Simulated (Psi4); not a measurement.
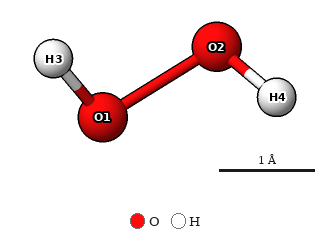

The structure as given in the input (ball-and-stick view, seen on its broad side; atoms are numbered from 1 in the order of the input). Bond lengths as drawn: H–O 0.96 Å and O–O 1.42 Å.

Run report: H₂O₂, frequency calculation

H₂O₂, computed with wB97X-D/def2-TZVP, RKS (Psi4 1.11).

The geometry was optimised with wB97X-D/def2-TZVP (4 decimals).

## Input (run_ase.py)
```python
import numpy as np
from ase.calculators.psi4 import Psi4
from ase.io import read
from ase.vibrations import Vibrations

mol = read('h2o2.sdf')
calc = Psi4(atoms=mol, method='wb97x-d', basis='def2-TZVP', memory='1600MB', num_threads=1, charge=0, multiplicity=1, label='calc', reference='rks')
mol.calc = calc

vib = Vibrations(mol, delta=0.01)
vib.run()
vib.summary()
```

## File h2o2.sdf
```

     RDKit          3D

  4  3  0  0  0  0  0  0  0  0999 V2000
   -0.4496   -0.5998    0.0792 O   0  0  0  0  0  0  0  0  0  0  0  0
   -0.0022    0.7427    0.2436 O   0  0  0  0  0  0  0  0  0  0  0  0
    0.1890   -1.0775    0.6185 H   0  0  0  0  0  0  0  0  0  0  0  0
    0.2883    0.9525   -0.6498 H   0  0  0  0  0  0  0  0  0  0  0  0
  2  1  1  0
  3  1  1  0
  4  2  1  0
M  END
$$$$
```

Hardware: 1 thread of Intel Xeon @ 2.50GHz (Skylake/Cascade Lake), 160 GiB of memory available, shared host.

Launch command:
```bash
python run_ase.py
```

## Output
```
gradient() will perform analytic gradient computation.

   => Loading Basis Set <=

    Name: DEF2-TZVP
    Role: ORBITAL
    Keyword: BASIS

   => WB97X-D: Empirical Dispersion <=

    Chai and Head-Gordon Dispersion Correction

        s6 =       1.000000

         ---------------------------------------------------------
                                   SCF
                              RKS Reference
                        1 Threads,   1525 MiB Core
         ---------------------------------------------------------

  ==> Geometry <==

    Molecular point group: c1
    Full point group: C1

    Geometry (in Angstrom), charge = 0, multiplicity = 1:

       Center              X                  Y                   Z               Mass
    ------------   -----------------  -----------------  -----------------  -----------------
         O           -0.251235863532    -0.663310211129    -0.072001861327    15.994914619570
         O            0.196164136468     0.679189788871     0.092398138673    15.994914619570
         H            0.387364136468    -1.141010211129     0.467298138673     1.007825032230
         H            0.486664136468     0.888989788871    -0.791001861327     1.007825032230

  Running in c1 symmetry.

  Rotational constants: A =     10.36594  B =      0.91208  C =      0.88212 [cm^-1]
  Rotational constants: A = 310763.20653  B =  27343.50981  C =  26445.30603 [MHz]
  Nuclear repulsion =   37.370845130691386

  Charge       = 0
  Multiplicity = 1
  Electrons    = 18
  Nalpha       = 9
  Nbeta        = 9

  ==> Algorithm <==

  SCF Algorithm Type is DF.
  DIIS enabled.
  MOM disabled.
  Fractional occupation disabled.
  Guess Type is SAD.
  Energy threshold   = 1.00e-08
  Density threshold  = 1.00e-08
  Integral threshold = 1.00e-12

  ==> Primary Basis <==

  Basis Set: DEF2-TZVP
    Blend: DEF2-TZVP
    Number of shells: 30
    Number of basis functions: 74
    Number of Cartesian functions: 84
    Spherical Harmonics?: true
    Max angular momentum: 3

  ==> DFT Potential <==

   => LibXC <=

    Version 7.1.2

   => Composite Functional: WB97X-D <=

    wB97X-D Hyb-GGA Exchange-Correlation Functional

    Deriv               =              1
    GGA                 =           TRUE
    Meta                =          FALSE

    Exchange Hybrid     =           TRUE
    MP2 Hybrid          =          FALSE

   => Exchange-Correlation Functionals <=

    1.0000   wB97X-D range-separated functional

   => Exact (HF) Exchange <=

    0.7780            HF,LR [omega = 0.2000]
    0.2220               HF

   => LibXC Density Thresholds  <==

    XC_HYB_GGA_XC_WB97X_D:  1.00E-14

   => Molecular Quadrature <=

    Radial Scheme          =       TREUTLER
    Pruning Scheme         =           NONE
    Nuclear Scheme         =       TREUTLER

    Blocking Scheme        =         OCTREE
    BS radius alpha        =              1
    Pruning alpha          =              1
    Radial Points          =             75
    Spherical Points       =            302
    Total Points           =          87967
    Total Blocks           =            708
    Max Points             =            256
    Max Functions          =             73
    Weights Tolerance      =       1.00E-15

   => Loading Basis Set <=

    Name: (DEF2-TZVP AUX)
    Role: JKFIT
    Keyword: DF_BASIS_SCF

  ==> Integral Setup <==

  DFHelper Memory: AOs need 0.025 GiB; user supplied 0.946 GiB.
  SCF_SUBTYPE=INCORE selected. In-core MEM_DF algorithm will be used.
  Using in-core AOs.

  ==> MemDFJK: Density-Fitted J/K Matrices <==

    J tasked:                   Yes
    K tasked:                   Yes
    wK tasked:                  Yes
    Omega:                2.000E-01
    Memory [MiB]:               968
    Algorithm:                 Core
    Schwarz Cutoff:           1E-12
    Mask sparsity (%):       0.1096
    Fitting Condition:        1E-10

   => Auxiliary Basis Set <=

  Basis Set: (DEF2-TZVP AUX)
    Blend: DEF2-UNIVERSAL-JKFIT
    Number of shells: 62
    Number of basis functions: 190
    Number of Cartesian functions: 226
    Spherical Harmonics?: true
    Max angular momentum: 4

  Cached 100.0% of DFT collocation blocks in 0.171 [GiB].

  Minimum eigenvalue in the overlap matrix is 5.1337485468E-03.
  Reciprocal condition number of the overlap matrix is 9.4574715680E-04.
    Using symmetric orthogonalization.

  ==> Pre-Iterations <==

  SCF Guess: Superposition of Atomic Densities via on-the-fly atomic UHF (no occupation information).

   -------------------------
    Irrep   Nso     Nmo
   -------------------------
     A         74      74
   -------------------------
    Total      74      74
   -------------------------

  ==> Iterations <==

                           Total Energy        Delta E     RMS |[F,P]|

   @DF-RKS iter SAD:  -150.99153424533145   -1.50992e+02   0.00000e+00
   @DF-RKS iter   1:  -151.48008395203095   -4.88550e-01   6.59005e-03 DIIS/ADIIS
   @DF-RKS iter   2:  -151.51439019547621   -3.43062e-02   5.58621e-03 DIIS/ADIIS
   @DF-RKS iter   3:  -151.56641012310797   -5.20199e-02   5.18679e-04 DIIS/ADIIS
   @DF-RKS iter   4:  -151.56688718633185   -4.77063e-04   9.39382e-05 DIIS
   @DF-RKS iter   5:  -151.56691704979917   -2.98635e-05   1.30109e-05 DIIS
   @DF-RKS iter   6:  -151.56691769827060   -6.48471e-07   8.86259e-06 DIIS
   @DF-RKS iter   7:  -151.56691787006037   -1.71790e-07   3.57642e-06 DIIS
   @DF-RKS iter   8:  -151.56691792557973   -5.55194e-08   7.34861e-07 DIIS
   @DF-RKS iter   9:  -151.56691793207426   -6.49453e-09   1.29672e-07 DIIS
   @DF-RKS iter  10:  -151.56691793228092   -2.06654e-10   3.92961e-08 DIIS
   @DF-RKS iter  11:  -151.56691793229342   -1.25056e-11   8.37051e-09 DIIS
  Energy and wave function converged.

  ==> Post-Iterations <==

   Electrons on quadrature grid:
      Ntotal   =   18.0000006674 ; deviation = 6.674e-07

    Orbital Energies [Eh]
    ---------------------

    Doubly Occupied:

       1A    -19.309972     2A    -19.308895     3A     -1.237490
       4A     -1.001901     5A     -0.634081     6A     -0.590902
       7A     -0.519060     8A     -0.412388     9A     -0.372125

    Virtual:

      10A      0.100042    11A      0.111430    12A      0.171169
      13A      0.468535    14A      0.472222    15A      0.490533
      16A      0.500678    17A      0.544980    18A      0.569828
      19A      0.594531    20A      0.651678    21A      0.708716
      22A      0.799056    23A      1.155247    24A      1.208635
      25A      1.323998    26A      1.380857    27A      1.663400
      28A      1.671667    29A      1.800310    30A      1.842402
      31A      1.912722    32A      1.993918    33A      2.110441
      34A      2.206344    35A      2.259301    36A      2.267854
      37A      2.357388    38A      2.419389    39A      2.587689
      40A      2.613131    41A      2.694442    42A      2.789822
      43A      2.816051    44A      2.899324    45A      2.937708
      46A      3.783167    47A      3.834624    48A      4.182106
      49A      4.821821    50A      4.900594    51A      4.911925
      52A      4.989285    53A      5.126379    54A      5.386819
      55A      5.469618    56A      5.515412    57A      5.539437
      58A      5.924409    59A      5.937995    60A      6.151640
      61A      6.248104    62A      6.377587    63A      6.403894
      64A      6.409817    65A      6.453060    66A      6.497652
      67A      6.791992    68A      6.860707    69A      7.085189
      70A      7.144369    71A      7.332381    72A      8.137264
      73A     43.254238    74A     43.753493

    Final Occupation by Irrep:
              A
    DOCC [     9 ]
    NA   [     9 ]
    NB   [     9 ]

  @DF-RKS Final Energy:  -151.56691793229342

   => Energetics <=

    Nuclear Repulsion Energy =             37.3708451306913858
    One-Electron Energy =                -282.5837271993249828
    Two-Electron Energy =                 106.1496683882981529
    DFT Exchange-Correlation Energy =     -12.5034731962770120
    Empirical Dispersion Energy =          -0.0002310556809568
    VV10 Nonlocal Energy =                  0.0000000000000000
    Total Energy =                       -151.5669179322934212

Computation Completed

Properties will be evaluated at   0.000000,   0.000000,   0.000000 [a0]

Properties computed using the SCF density matrix

 Multipole Moments:

 ------------------------------------------------------------------------------------
     Multipole            Electronic (a.u.)      Nuclear  (a.u.)        Total (a.u.)
 ------------------------------------------------------------------------------------

 L = 1.  Multiply by 2.5417464519 to convert [e a0] to [Debye]
 Dipole X            :         -0.1546274            0.8191102            0.6644828
 Dipole Y            :          0.0445496           -0.2361852           -0.1916356
 Dipole Z            :          0.0538595           -0.3033644           -0.2495048
 Magnitude           :                                                    0.7351967

 ------------------------------------------------------------------------------------

	total time  =          4 seconds =       0.07 minutes

         ------------------------------------------------------------
                                   SCF GRAD
         ------------------------------------------------------------

  ==> Geometry <==

    Molecular point group: c1
    Full point group: C1

    Geometry (in Angstrom), charge = 0, multiplicity = 1:

       Center              X                  Y                   Z               Mass
    ------------   -----------------  -----------------  -----------------  -----------------
         O           -0.251235863532    -0.663310211129    -0.072001861327    15.994914619570
         O            0.196164136468     0.679189788871     0.092398138673    15.994914619570
         H            0.387364136468    -1.141010211129     0.467298138673     1.007825032230
         H            0.486664136468     0.888989788871    -0.791001861327     1.007825032230

  Nuclear repulsion =   37.370845130691386

  ==> Basis Set <==

  Basis Set: DEF2-TZVP
    Blend: DEF2-TZVP
    Number of shells: 30
    Number of basis functions: 74
    Number of Cartesian functions: 84
    Spherical Harmonics?: true
    Max angular momentum: 3

  ==> DFJKGrad: Density-Fitted SCF Gradients <==

    Gradient:                    1
    J tasked:                  Yes
    K tasked:                  Yes
    wK tasked:                 Yes
    Omega:               2.000E-01
    Integrals threads:           1
    Memory [MiB]:             1144
    Schwarz Cutoff:          1E-12
    Fitting Condition:       1E-10

   => Auxiliary Basis Set <=

  Basis Set: (DEF2-TZVP AUX)
    Blend: DEF2-UNIVERSAL-JKFIT
    Number of shells: 62
    Number of basis functions: 190
    Number of Cartesian functions: 226
    Spherical Harmonics?: true
    Max angular momentum: 4

  ==> DFT Potential <==

   => LibXC <=

    Version 7.1.2

   => Composite Functional: WB97X-D <=

    wB97X-D Hyb-GGA Exchange-Correlation Functional

    Deriv               =              1
    GGA                 =           TRUE
    Meta                =          FALSE

    Exchange Hybrid     =           TRUE
    MP2 Hybrid          =          FALSE

   => Exchange-Correlation Functionals <=

    1.0000   wB97X-D range-separated functional

   => Exact (HF) Exchange <=

    0.7780            HF,LR [omega = 0.2000]
    0.2220               HF

   => LibXC Density Thresholds  <==

    XC_HYB_GGA_XC_WB97X_D:  1.00E-14

   => Molecular Quadrature <=

    Radial Scheme          =       TREUTLER
    Pruning Scheme         =           NONE
    Nuclear Scheme         =       TREUTLER

    Blocking Scheme        =         OCTREE
    BS radius alpha        =              1
    Pruning alpha          =              1
    Radial Points          =             75
    Spherical Points       =            302
    Total Points           =          87967
    Total Blocks           =            708
    Max Points             =            256
    Max Functions          =             73
    Weights Tolerance      =       1.00E-15

  -Total Gradient:
     Atom            X                  Y                   Z
    ------   -----------------  -----------------  -----------------
       1       -0.000178725418    -0.000117589504     0.000138701508
       2        0.002900309815     0.002108186961    -0.009128975677
       3        0.000085183844    -0.000080759304    -0.000000563827
       4       -0.002802070871    -0.001911807840     0.008993448769

	total time  =          1 seconds =       0.02 minutes
```

## Standard output
```
---------------------
  #    meV     cm^-1
---------------------
  0    3.3i     26.6i
  1    1.4i     11.4i
  2    0.4i      3.6i
  3    0.3       2.3
  4    0.3       2.8
  5    1.9      15.4
  6   49.5     399.2
  7  126.5    1020.0
  8  167.7    1352.7
  9  182.7    1473.7
 10  475.4    3834.0
 11  475.7    3837.0
---------------------
Zero-point energy: 0.740 eV
```

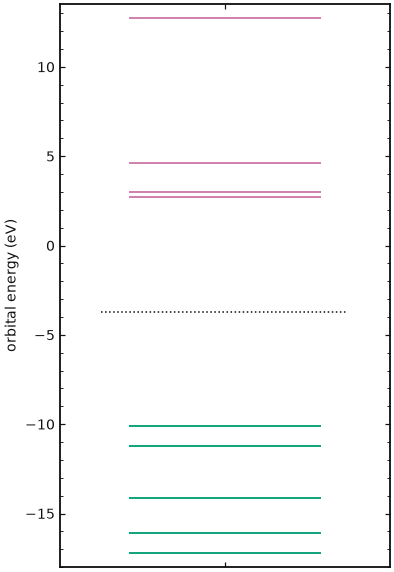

Orbital energies near the frontier; the dotted line parts filled from empty levels, and levels within 0.02 eV of each other stand side by side. Highest filled −10.11 eV, lowest empty 2.72 eV, 12.83 eV apart.

## Key numbers

- outcome: converged
- total energy: −151.567002 hartree
- dispersion energy: −0.000231 hartree
- basis functions: 74
- HOMO: −10.11 eV
- LUMO: 2.72 eV
- dipole moment: 1.87 D
- wall time: 1.9 min
- peak memory: 0.74 GiB
